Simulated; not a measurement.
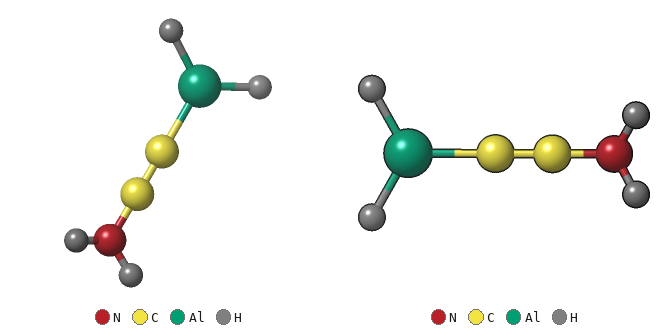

(Drawn from a calculation with the program.)

Two views of one molecule.

**What is the molecular formula?**

C2H4AlN, 8 atoms: 2 carbon, 4 hydrogen, 1 aluminium and 1 nitrogen.

**Count the bonded pairs by element.**

2 N–H, 2 Al–H, 1 C–C, 1 C–N, 1 C–Al. Sticks follow a distance rule.

Cost: a run of the PBE0-D4/def2-TZVP calculation behind this (8 atoms in its input) took 23 s of wall time on 2 threads of Arm Neoverse V1. The host was shared, and the program was a development build.
